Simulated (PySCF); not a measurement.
# ReH$_{6}$O$_{6}$ (charge +2): single-point calculation

ReH$_{6}$O$_{6}$, charge +2, multiplicity 2, computed with UKS TPSS, Re def2-SVP with ECP60, O def2-SVP, H def2-SVP; non-relativistic Hamiltonian with a scalar-relativistic core potential; density fitting (PySCF 2.14.0).

The run did not end well. It belongs to a series of runs on one base structure; here: vertical cation, multiplicity 2.

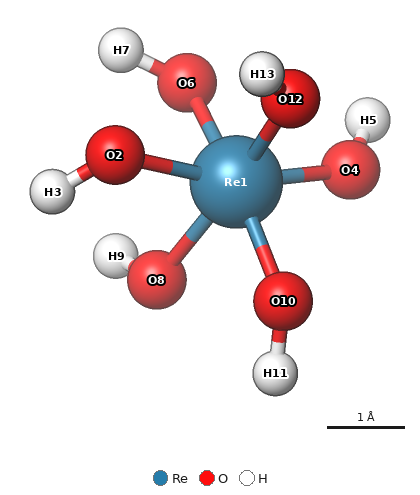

Fig. 1: The structure as given in the input (ball-and-stick view, seen at a tilt; atoms are numbered from 1 in the order of the input). Sticks mark near contacts. Bond lengths as drawn: H–O 0.98 Å and O–Re 1.86 to 1.91 Å.

**The input**
```python
mol = gto.M(atom='''
Re    -0.13981    -0.12274    -0.12103
O      0.31309    -0.37699     1.72074
H      0.38429     0.41199     2.29951
O     -0.11527    -0.09007    -1.97816
H      0.63043    -0.10827    -2.61739
O      1.72630     0.18333    -0.41749
H      2.33287     0.15471     0.35306
O     -0.26401     1.74175     0.28860
H      0.55548     2.28095     0.26995
O     -1.98702     0.05379    -0.03279
H     -2.56772     0.84611    -0.01013
O     -0.19667    -1.97716    -0.03852
H     -0.19135    -2.59871     0.72232''',
    basis={'Re': 'def2-SVP', 'O': 'def2-SVP', 'H': 'def2-SVP'},
    ecp={'Re': 'def2-SVP'},
    charge=2, spin=1)
mf = dft.UKS(mol, xc='TPSS')
mf.grids.atom_grid = (50, 194)  # f atoms: at least (60, 302), unpruned
mf = mf.density_fit()  # Re def2-universal-JKFIT, O def2-universal-JKFIT, H def2-universal-JKFIT
mf.conv_tol = 1e-08; mf.max_cycle = 55
mf.kernel(dm0)
```

The script is an equivalent of the set-up of the self-consistent field. The run itself was carried out by a driver, which started from the orbitals of the step before it where there was one and computed the further properties.

Run as:
```bash
OMP_NUM_THREADS=4 python <driver script>
```

**Output**
```
init E= -532.804353282414
cycle= 1 E= -532.18974737512  delta_E= 0.615  |g|= 0.27  |ddm|= 0.704
  HOMO = -0.70820999727  LUMO = -0.704372494009  gap/eV = 0.10442
cycle= 2 E= -531.669880940705  delta_E= 0.52  |g|=  1.1  |ddm|= 1.21
  HOMO = -0.718283380468  LUMO = -0.711013208186  gap/eV = 0.19783
cycle= 3 E= -532.143024647676  delta_E= -0.473  |g|= 0.426  |ddm|= 1.21
  HOMO = -0.695354854927  LUMO = -0.693314706175  gap/eV = 0.05552
cycle= 4 E= -532.185099466976  delta_E= -0.0421  |g|= 0.29  |ddm|= 0.922
  HOMO = -0.691871586009  LUMO = -0.688473815771  gap/eV = 0.09246
cycle= 5 E= -532.185634958616  delta_E= -0.000535  |g|= 0.287  |ddm|= 0.982
  HOMO = -0.690441076463  LUMO = -0.687525482947  gap/eV = 0.07934
cycle= 6 E= -532.206151032666  delta_E= -0.0205  |g|= 0.197  |ddm|= 0.898
cycle= 7 E= -532.212100692794  delta_E= -0.00595  |g|= 0.162  |ddm|= 0.783
  HOMO = -0.68874450221  LUMO = -0.686190753969  gap/eV = 0.06949
cycle= 8 E= -532.219543741292  delta_E= -0.00744  |g|= 0.106  |ddm|= 0.474
  HOMO = -0.687101409543  LUMO = -0.685232548414  gap/eV = 0.05085
cycle= 9 E= -532.224664724217  delta_E= -0.00512  |g|= 0.0391  |ddm|= 0.172
  HOMO = -0.68642586571  LUMO = -0.684327487726  gap/eV = 0.05710
cycle= 10 E= -532.224199391652  delta_E= 0.000465  |g|= 0.049  |ddm|= 0.148
  HOMO = -0.687109485767  LUMO = -0.683981282834  gap/eV = 0.08512
cycle= 11 E= -532.225128894279  delta_E= -0.00093  |g|= 0.0251  |ddm|= 0.115
  HOMO = -0.687394754821  LUMO = -0.684038915346  gap/eV = 0.09132
...
cycle= 45 E= -532.225437038084  delta_E= -5.52e-07  |g|= 0.000455  |ddm|= 0.000912
  HOMO = -0.68772587608  LUMO = -0.583614496093  gap/eV = 2.83301
cycle= 46 E= -532.225433074601  delta_E= 3.96e-06  |g|= 0.00304  |ddm|= 0.003
  HOMO = -0.687724316177  LUMO = -0.583615129962  gap/eV = 2.83296
cycle= 47 E= -532.225432747908  delta_E= 3.27e-07  |g|= 0.00312  |ddm|= 0.00122
  HOMO = -0.687728402966  LUMO = -0.583617797658  gap/eV = 2.83299
cycle= 48 E= -532.225436815503  delta_E= -4.07e-06  |g|= 0.00118  |ddm|= 0.00183
  HOMO = -0.687726995526  LUMO = -0.583613497093  gap/eV = 2.83307
cycle= 49 E= -532.225437592341  delta_E= -7.77e-07  |g|= 0.000437  |ddm|= 0.001
  HOMO = -0.687725722067  LUMO = -0.583613343891  gap/eV = 2.83304
cycle= 50 E= -532.225436699945  delta_E= 8.92e-07  |g|= 0.00157  |ddm|= 0.00158
  HOMO = -0.687729058756  LUMO = -0.583616535827  gap/eV = 2.83305
cycle= 51 E= -532.225437704505  delta_E= -1e-06  |g|= 0.000669  |ddm|= 0.000946
  HOMO = -0.687726309335  LUMO = -0.583616743144  gap/eV = 2.83297
cycle= 52 E= -532.225437757623  delta_E= -5.31e-08  |g|= 0.000767  |ddm|= 0.000794
  HOMO = -0.687722788356  LUMO = -0.583611873632  gap/eV = 2.83300
cycle= 53 E= -532.225436715077  delta_E= 1.04e-06  |g|= 0.00175  |ddm|= 0.00145
  HOMO = -0.687732039056  LUMO = -0.583618913167  gap/eV = 2.83306
cycle= 54 E= -532.225437834782  delta_E= -1.12e-06  |g|= 0.000882  |ddm|= 0.000908
  HOMO = -0.687727746659  LUMO = -0.583614017129  gap/eV = 2.83308
cycle= 55 E= -532.225437863296  delta_E= -2.85e-08  |g|= 0.00097  |ddm|= 0.000712
```

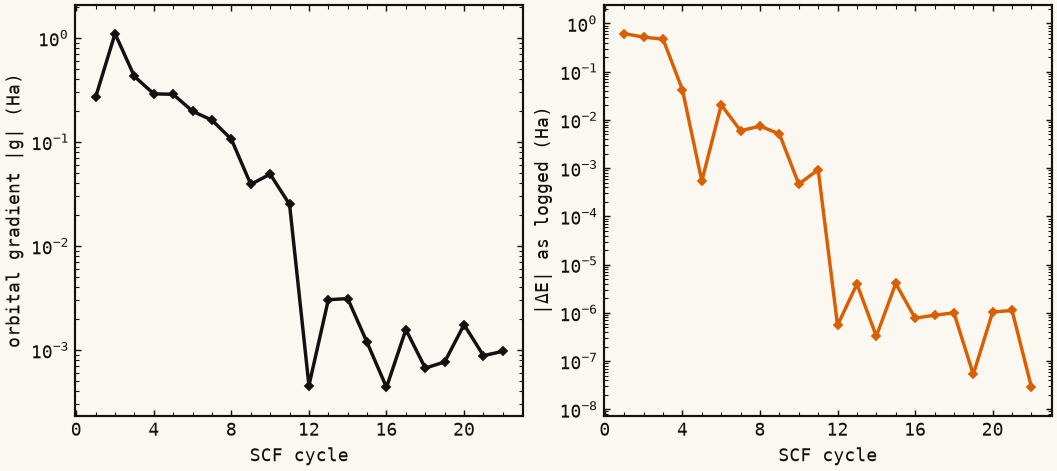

Fig. 2: Convergence of the self-consistent field: orbital gradient |g| and size of the energy change against the SCF cycle. All cycles printed in the log are drawn one after another.

```
SCF not converged.
```

**What the run reported**

```csv
quantity,value
outcome,not converged
hardware,"4 threads of Arm Neoverse V1, 24 GiB of memory available, shared host"
wall time,95 s (CPU time 6.3 min)
peak memory,3.3 GiB
```

**Diagnosis**

The run did not converge. Its last values are not results. The SCF reached its limit of 55 cycles.
